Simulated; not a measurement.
# 2H-WSeTe monolayer: how its atoms lie

2H-WSeTe monolayer; a = 3.396 Å in the plane. Cell and atoms were relaxed with PBE with D3(BJ) dispersion.

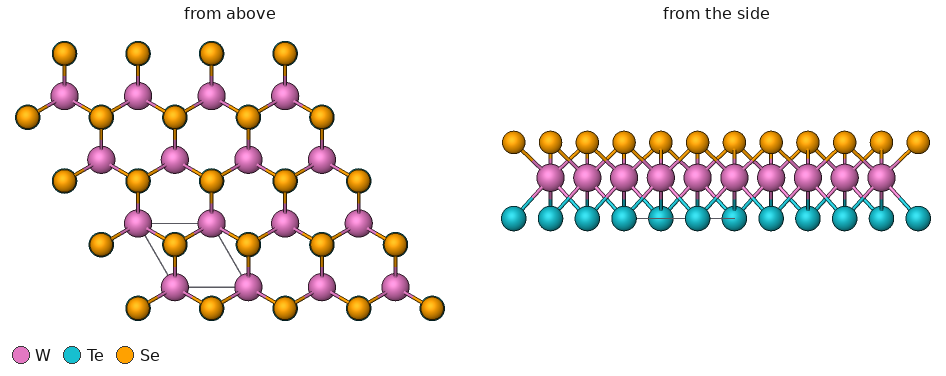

From bottom to top the planes hold Te, W, Se, and the layer measures 3.51 Å from the lowest to the highest nuclei. Each W has three Se and three Te neighbours, three at 2.55 Å and three at 2.72 Å, at the corners of a distorted trigonal prism. Seen from above, the lower neighbours of W hide right under the upper ones, as in any trigonal prism that stands upright.

The run (cell relaxation, PBE-D3(BJ), TeWSe, 3 atoms, k-mesh 12×12×1, cutoff 420 eV) took 37 s on 4 threads of Arm Neoverse V1, shared host.
